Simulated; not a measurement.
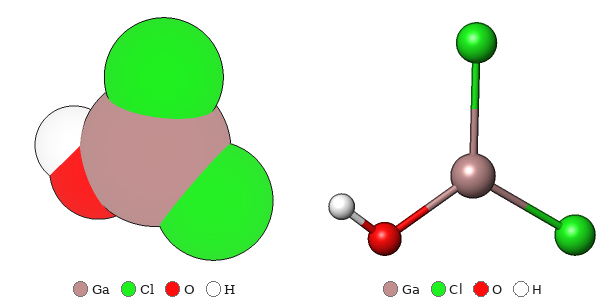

The picture comes from a calculation with the program.

Two views of one molecule.

Q: Give the formula.

A: Cl₂GaHO, 5 atoms: 2 chlorine, 1 gallium, 1 hydrogen and 1 oxygen.

Q: How many sets of symmetry-equivalent atoms are there?

A: 5: 1 Ga, 1 Cl, 1 Cl, 1 O, 1 H.

Q: How many bonds of each kind are drawn?

A: 2 Cl–Ga, 1 Ga–O, 1 O–H. Sticks follow a distance rule.

Q: What is the point group of this geometry?

A: Cs.

Timing: the PBE0-D4/def2-TZVP relaxation behind this (5 atoms in its input) took 7.5 s of wall time on one NVIDIA H100 GPU, with 4 threads of AMD EPYC 7R13. The host and GPU were shared with other jobs. The program was a development build.
